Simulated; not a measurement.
# Work function of Mo₂COF MXene under V₂CO₂ MXene

Mo₂COF MXene under V₂CO₂ MXene between vacuum on both sides (r²SCAN-D4, 18 × 18 k-points in the plane). The curve is the electrostatic potential energy of an electron, averaged over planes parallel to the surface; zero is the Fermi level.

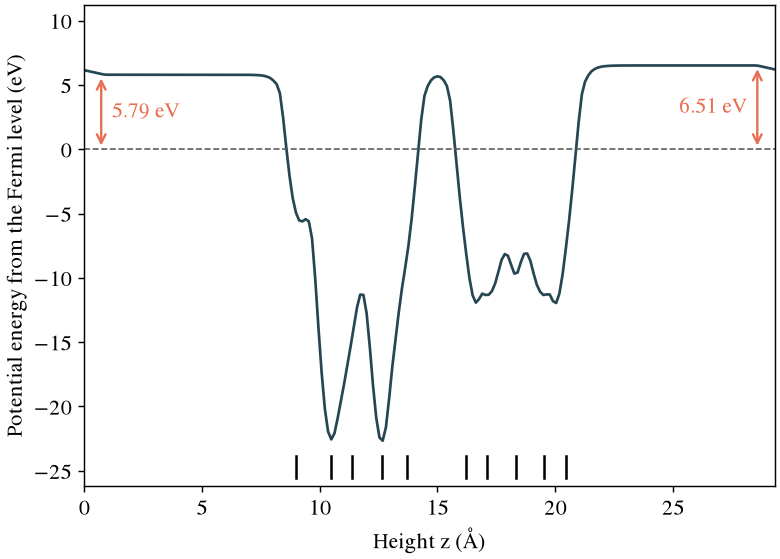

Away from the layers the potential is flat, and its height above the Fermi level is the work function: 6.51 eV on the upper face and 5.79 eV on the lower one. The difference of 0.72 eV is the step that the slab's dipole makes between its two sides. The kink at the cell's edge is the counter-step of the dipole correction. The ticks at the foot mark the ten atomic layers, 11.4 Å from the first to the last. Near the atoms the curve depends on how their cores are smoothed; only its flat parts count here. Both sheets share one cell in the plane, so at least one of them is strained.

Unless a measurement is named, the values are calculated.

Cost of the run (SCF, bands and DOS, r2SCAN-D4, spin-polarised, V2Mo2C2O3F, 10 atoms, k-mesh 18×18×1, cutoff 500 eV): 82 s of wall time on 4 threads of Intel Xeon 6975P-C (Granite Rapids), shared host.
